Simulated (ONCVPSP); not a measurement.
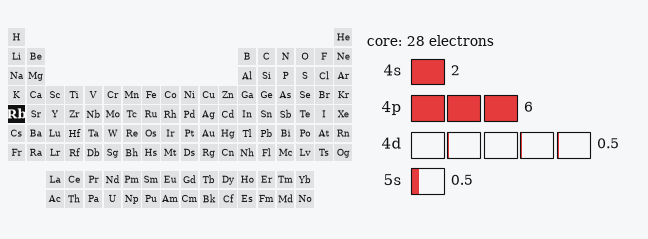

Figure 1. Left, the place of rubidium in the periodic table; right, the valence shells of the reference configuration: a box for each of the 2l + 1 orbitals, shaded by the share of the shell that is filled, with the electron count at the right.

Pseudopotential generation for Rb (part 1 of 2)

Rubidium (Rb, Z = 37), core [Ar] 3d10, reference valence 4s2 4p6 4d0.5 5s0.5, valence charge 9. Computed at this level: ONCV potential, PBEsol, fully relativistic, made with ONCVPSP 4.0.1.

Input file:
```
# ATOM AND REFERENCE CONFIGURATION
# atsym  z   nc   nv     iexc    psfile
  Rb 37.00    6    4  -116133      upf
#
#   n    l    f
    1    0    2.00
    2    0    2.00
    2    1    6.00
    3    0    2.00
    3    1    6.00
    3    2   10.00
    4    0    2.00
    4    1    6.00
    4    2    0.50
    5    0    0.50
#
# PSEUDOPOTENTIAL AND OPTIMIZATION
# lmax
    2
#
#   l,   rc,      ep,       ncon, nbas, qcut
    0    2.25    0.00    4    8    5.50
    1    1.80    0.00    3    6    4.70
    2    4.00    0.00    4    7    2.30
#
# LOCAL POTENTIAL
# lloc, lpopt,  rc(5),   dvloc0
    4    2    1.75    0.00
#
# VANDERBILT-KLEINMAN-BYLANDER PROJECTORs
# l, nproj, debl
    0    2    0.50
    1    2    3.70
    2    1    1.90
#
# MODEL CORE CHARGE
# icmod, fcfact, rcfact
    3    3.25    1.45
#
# LOG DERIVATIVE ANALYSIS
# epsh1, epsh2, depsh
   -3.00    5.00    0.02
#
# OUTPUT GRID
# rlmax, drl
    6.00    0.01
#
# TEST CONFIGURATIONS
# ncnf
    4
# nvcnf
#   n    l    f
    4
    4    0    2.00
    4    1    6.00
    4    2    0.00
    5    0    1.00
#
    4
    4    0    2.00
    4    1    6.00
    4    2    0.00
    5    0    0.00
#
    4
    4    0    2.00
    4    1    6.00
    4    2    0.00
    5    0    0.50
#
    4
    4    0    1.00
    4    1    6.00
    4    2    0.00
    5    0    1.00
#
```

Hardware: 1 CPU thread, shared host.

Command:
```bash
oncvpspr.x < Rb.dat > Rb.out
```

Output (extracts):
```
ONCVPSP  (Optimized Norm-Conservinng Vanderbilt PSeudopotential)
relativistic version 4.0.1

#   n    l    f        energy (Ha)
    1    0    2.00    -5.5190539D+02
    2    0    2.00    -7.3742455D+01
    2    1    6.00    -6.4669541D+01    -6.6900828D+01
    3    0    2.00    -1.0959159D+01
    3    1    6.00    -8.1735638D+00    -8.5090380D+00
    3    2   10.00    -3.8259487D+00    -3.8829174D+00
    4    0    2.00    -1.2006870D+00
    4    1    6.00    -6.0499595D-01    -6.3755510D-01
    4    2    0.50    -1.4041490D-02    -1.4237432D-02
    5    0    0.50    -9.5671535D-02

Reference configufation results
  iterations    28
  all-electron total energy (Ha)   -2.97955831D+03

Begin loop to  construct optimized pseudo wave functions
and semi-local pseudopoentials for all angular momenta

Calculating optimized projector #   1

 for l=   0

    Fraction of norm inside rc  0.922638
    Optimizing pswf for qcut=   5.50 a_B^-1,  ecut=  15.15 Ha
    Residual kinetic energy error=  1.23D-06 Ha

    Energy error per electron        Cutoff
         Ha          eV             Ha
         0.01000     0.27211        6.57
         0.00100     0.02721        9.71
         0.00010     0.00272       11.89
         0.00001     0.00027       13.64

Calculating optimized projector #   2

 for l=   0

    Fraction of norm inside rc  0.034364
    Optimizing pswf for qcut=   5.50 a_B^-1,  ecut=  15.15 Ha
    Residual kinetic energy error=  7.11D-07 Ha

    Energy error per electron        Cutoff
         Ha          eV             Ha
         0.01000     0.27211        1.82
         0.00100     0.02721        7.60
         0.00010     0.00272       10.65
         0.00001     0.00027       12.94

   Wellstate for l =  1  n =  6 kap= -2
     eigenvalue =   3.0950
     asymptotic potential =   3.5950
     half-point radius =  3.0611

Calculating optimized projector #   1

 for l=   1

    Fraction of norm inside rc  0.601115
    Optimizing pswf for qcut=   4.71 a_B^-1,  ecut=  11.09 Ha
    Residual kinetic energy error=  2.27D-04 Ha

    Energy error per electron        Cutoff
         Ha          eV             Ha
         0.01000     0.27211        4.67
         0.00100     0.02721        6.29
         0.00010     0.00272       22.25
         0.00001     0.00027       50.41

Calculating optimized projector #   2

 for l=   1

    Fraction of norm inside rc  0.124475
    Optimizing pswf for qcut=   4.71 a_B^-1,  ecut=  11.09 Ha
    Residual kinetic energy error=  3.83D-03 Ha

    Energy error per electron        Cutoff
         Ha          eV             Ha
         0.01000     0.27211        7.70
         0.00100     0.02721       14.32
         0.00010     0.00272       44.28
         0.00001     0.00027       64.15

   Wellstate for l =  1  n =  6 kap=  1
     eigenvalue =   3.0624

Calculating optimized projector #   1

 for l=   1

    Fraction of norm inside rc  0.624057
    Optimizing pswf for qcut=   4.71 a_B^-1,  ecut=  11.09 Ha
    Residual kinetic energy error=  1.85D-04 Ha

    Energy error per electron        Cutoff
         Ha          eV             Ha
         0.01000     0.27211        4.89
         0.00100     0.02721        6.61
         0.00010     0.00272       19.69
         0.00001     0.00027       49.05

Calculating optimized projector #   2

 for l=   1

    Fraction of norm inside rc  0.129040
    Optimizing pswf for qcut=   4.71 a_B^-1,  ecut=  11.09 Ha
    Residual kinetic energy error=  3.36D-03 Ha

    Energy error per electron        Cutoff
         Ha          eV             Ha
         0.01000     0.27211        7.59
         0.00100     0.02721       13.99
         0.00010     0.00272       44.29
         0.00001     0.00027       64.58

Calculating optimized projector #   1

 for l=   2

    Fraction of norm inside rc  0.143533
    Optimizing pswf for qcut=   2.30 a_B^-1,  ecut=   2.65 Ha
    Residual kinetic energy error=  9.60D-04 Ha

    Energy error per electron        Cutoff
         Ha          eV             Ha
         0.01000     0.27211        1.48
         0.00100     0.02721        2.71
         0.00010     0.00272        8.75
         0.00001     0.00027       26.52

Calculating optimized projector #   1

 for l=   2

    Fraction of norm inside rc  0.149317
    Optimizing pswf for qcut=   2.30 a_B^-1,  ecut=   2.65 Ha
    Residual kinetic energy error=  1.03D-03 Ha

    Energy error per electron        Cutoff
         Ha          eV             Ha
         0.01000     0.27211        1.52
         0.00100     0.02721        2.74
         0.00010     0.00272        8.82
         0.00001     0.00027       19.07

Construct Vanderbilt / Kleinmman-Bylander projectors

B matrix Hermiticity error, ll=  0  kap= -1
   1   2    4.5480D-05

  Orthonormal projector coefficients -4.9208E+00  9.9761E-01

B matrix Hermiticity error, ll=  1  kap= -2
   1   2   -3.0579D-04

  Orthonormal projector coefficients  1.5046E+00 -3.0441E-01

B matrix Hermiticity error, ll=  1  kap=  1
   1   2   -3.1449D-04

  Orthonormal projector coefficients  1.5055E+00 -1.8103E-01

 Orthonormal scalar projector coefficients, l =  1
  1.4988E+00 -2.5176E-01 -5.4264E-03  1.6375E-05

 Orthonormal spin-orbit projector coefficients, l =  1
 -2.0654E-01  1.1167E-01  1.2494E-02 -4.6540E-04

 Orthonormal scalar projector coefficients, l =  2
 -1.9979E+00 -4.7223E-05

 Orthonormal spin-orbit projector coefficients, l =  2
 -2.3124E-02  2.7200E-03

Model core correction analysis
  based on d2Exc/dn_idn_j

d2excae - all-electron derivatives

   -2.414462D-02   -2.024918D-02   -1.005069D-03   -1.300917D-03
   -2.024935D-02   -1.923226D-02   -1.661447D-03   -2.495694D-03
   -1.005046D-03   -1.661369D-03   -1.984933D-02   -1.696592D-02
   -1.299932D-03   -2.492700D-03   -1.696982D-02   -3.571068D-02

d2excps - pseudofunction derivatives with no core correction

   -3.756087D-02   -2.943007D-02   -1.017625D-03   -2.134133D-03
   -2.943100D-02   -2.740871D-02   -2.052808D-03   -3.360289D-03
   -1.017541D-03   -2.052556D-03   -2.591522D-02   -2.021546D-02
   -2.132110D-03   -3.353722D-03   -2.029157D-02   -4.170760D-02

rms 2nd derivative error    5.662242E-03

rmatch, rhocmatch    0.9926    3.9623

Teter function model core charge with specified parameters

d2excps - pseudofunction derivatives with core correction

   -2.858013D-02   -2.466014D-02   -9.987024D-04   -1.577619D-03
   -2.466013D-02   -2.448583D-02   -2.045166D-03   -3.085352D-03
   -9.986140D-04   -2.044917D-03   -2.591553D-02   -2.021341D-02
   -1.575275D-03   -3.078753D-03   -2.028953D-02   -4.167028D-02

rms 2nd derivative error    3.365318E-03

Pseudoatom total energy  -24.390257

Diagnostic tests using Vanderbilt-Kleinman-Bylander pseudopotentials
  relativistic with J = L +/- 1/2 projectors

   l  kap   rcore       rmatch      e in        delta e    norm test   slope test

   0  -1   2.2527320   2.3211298  -1.2006870  -0.0000679   1.0031226   1.0030754
   0  -1   2.2527320   2.3211298  -0.0956715   0.0000035   1.0001802   1.0001013

   1  -2   1.8054449   1.8602621  -0.6049960   0.0000266   1.0000846   1.0001893
   1   1   1.8054449   1.8602621  -0.6375551   0.0000305   1.0000814   1.0001531
   1  -2   1.8054449   1.8602621   3.0950041   0.0001608   1.0000355   1.0000355
   1   1   1.8054449   1.8602621   3.0766127   0.0001735   1.0000899   1.0000899

   2  -3   4.0005129   4.1219772  -0.0140415   0.0000000   0.9999988   1.0000004
   2   2   4.0005129   4.1219772  -0.0142374   0.0000002   1.0000038   1.0000108

Diagnostic tests using Vanderbilt-Kleinman-Bylander pseudopotentials
  relativistic with scalar and spin-orbit non-local projectors

   l  kap   rcore       rmatch      e in        delta e    norm test   slope test

   0  -1   2.2527320   2.3211298  -1.2006870  -0.0000679   1.0031226   1.0030754
   0  -1   2.2527320   2.3211298  -0.0956715   0.0000035   1.0001802   1.0001013

   1  -2   1.8054449   1.8602621  -0.6049960   0.0000265   1.0000846   1.0001891
   1   1   1.8054449   1.8602621  -0.6375551   0.0000304   1.0000814   1.0001529
   1  -2   1.8054449   1.8602621   3.0950041   0.0001607   1.0000355   1.0000355
   1   1   1.8054449   1.8602621   3.0766127   0.0001734   1.0000899   1.0000899

   2  -3   4.0005129   4.1219772  -0.0140415   0.0000013   1.0000726   0.9996768
   2   2   4.0005129   4.1219772  -0.0142374   0.0000015   1.0000788   0.9996503

Ghost test for J = L + 1/2

 Testing for bound ghosts
   n   l    E NL Schr. Eq   E Basis Diag.   E Cutoff

   1   0       -1.200755       -1.200754     51.99
       0                       -0.866724     51.99  WARNING - GHOST(-)
   2   0       -0.095668       -0.038516     51.99

   2   1       -0.604969       -0.604120     47.28

   3   2       -0.014041       -0.002328     11.40

 Testing for highly-localized positive-energy ghosts
       l    <radius>/rc     E Basis Diag.   E Cutoff

Ghost test for J = L - 1/2

 Testing for bound ghosts
   n   l    E NL Schr. Eq   E Basis Diag.   E Cutoff

   1   0       -1.200755       -1.200754     51.99
       0                       -0.866724     51.99  WARNING - GHOST(-)
   2   0       -0.095668       -0.038516     51.99

   2   1       -0.637525       -0.636852     47.28

   3   2       -0.014237       -0.002814     11.40

 Testing for highly-localized positive-energy ghosts
       l    <radius>/rc     E Basis Diag.   E Cutoff

       2        0.876295        0.625725     11.40  WARNING - GHOST(+)

Test configuration 0

   n   l kap    f        eae           eps        diff
   1   0  -1  2.0000 -551.90538721
   2   0  -1  2.0000  -73.74245522
   2   1  -2  4.0000  -64.66954101
   2   1   1  2.0000  -66.90082754
   3   0  -1  2.0000  -10.95915913
   3   1  -2  4.0000   -8.17356384
   3   1   1  2.0000   -8.50903797
   3   2  -3  6.0000   -3.82594872
   3   2   2  4.0000   -3.88291736
   4   0  -1  2.0000   -1.20068697   -1.20075485   -6.79E-05
   4   1  -2  4.0000   -0.60499595   -0.60496933    2.66E-05
   4   1   1  2.0000   -0.63755510   -0.63752456    3.05E-05
   4   2  -3  0.3000   -0.01404149   -0.01404144    4.65E-08
   4   2   2  0.2000   -0.01423743   -0.01423724    1.93E-07
   5   0  -1  0.5000   -0.09567153   -0.09566808    3.46E-06

    Total energies and differences
      AE_ref= -2.97955831E+03  AE_tst= -2.97955831E+03  dif=  0.00E+00
      PS_ref= -2.43902571E+01  PS_tst= -2.43902571E+01  dif= -1.15E-11
      PSP excitation error=  1.15E-11

Test configuration 1

psatom_r: WARNING lschvkbb convergence error n,l,kap,iter=   3   2  -3

/
ea(ii),et,emin,emax -3.255626E-03 -2.930063E-03 -2.930063E-03 -2.930063E-03

psatom_r: WARNING lschvkbb convergence error n,l,kap,iter=   3   2  -3

0
ea(ii),et,emin,emax -3.255626E-03 -2.930063E-03 -2.930063E-03 -2.930063E-03

psatom_r: WARNING lschvkbb convergence error n,l,kap,iter=   3   2  -3

1
ea(ii),et,emin,emax -3.255626E-03 -2.930063E-03 -2.930063E-03 -2.930063E-03

psatom_r: WARNING lschvkbb convergence error n,l,kap,iter=   3   2  -3

2
ea(ii),et,emin,emax -3.255626E-03 -2.930063E-03 -2.930063E-03 -2.930063E-03

   n   l kap    f        eae           eps        diff
   1   0  -1  2.0000 -551.87534878
   2   0  -1  2.0000  -73.71293340
   2   1  -2  4.0000  -64.63998518
   2   1   1  2.0000  -66.87126318
   3   0  -1  2.0000  -10.92971815
   3   1  -2  4.0000   -8.14413946
   3   1   1  2.0000   -8.47960693
   3   2  -3  6.0000   -3.79657727
   3   2   2  4.0000   -3.85354329
   4   0  -1  2.0000   -1.17206194   -1.17119771    8.64E-04
   4   1  -2  4.0000   -0.57659549   -0.57584903    7.46E-04
   4   1   1  2.0000   -0.60911053   -0.60833748    7.73E-04
   4   2  -3  0.0000    0.00077988    0.00077988    0.00E+00
   4   2   2  0.0000    0.00064249    0.00064249    0.00E+00
   5   0  -1  1.0000   -0.08167198   -0.08162808    4.39E-05

    Total energies and differences
      AE_ref= -2.97955831E+03  AE_tst= -2.97959921E+03  dif= -4.09E-02
      PS_ref= -2.43902571E+01  PS_tst= -2.44311729E+01  dif= -4.09E-02
      PSP excitation error=  9.97E-06

Test configuration 2

   n   l kap    f        eae           eps        diff
   1   0  -1  2.0000 -552.08695796
   2   0  -1  2.0000  -73.92437412
   2   1  -2  4.0000  -64.85141157
   2   1   1  2.0000  -67.08269030
   3   0  -1  2.0000  -11.14102456
   3   1  -2  4.0000   -8.35542040
   3   1   1  2.0000   -8.69089825
   3   2  -3  6.0000   -4.00782560
   3   2   2  4.0000   -4.06479537
   4   0  -1  2.0000   -1.38202791   -1.38123235    7.96E-04
   4   1  -2  4.0000   -0.78458010   -0.78377861    8.01E-04
   4   1   1  2.0000   -0.81741287   -0.81659460    8.18E-04
   4   2  -3  0.0000   -0.13389010   -0.13389010    0.00E+00
   4   2   2  0.0000   -0.13504186   -0.13504186    0.00E+00
   5   0  -1  0.0000   -0.21730711   -0.21730711    0.00E+00

    Total energies and differences
      AE_ref= -2.97955831E+03  AE_tst= -2.97944968E+03  dif=  1.09E-01
      PS_ref= -2.43902571E+01  PS_tst= -2.42817173E+01  dif=  1.09E-01
      PSP excitation error=  8.37E-05

Test configuration 3
```

(Continued in part 2.) Outcome of the run: generated, with a ghost state.

Timing: the ONCVPSP run behind this took 8.5 s of wall time on one thread (processor not recorded).
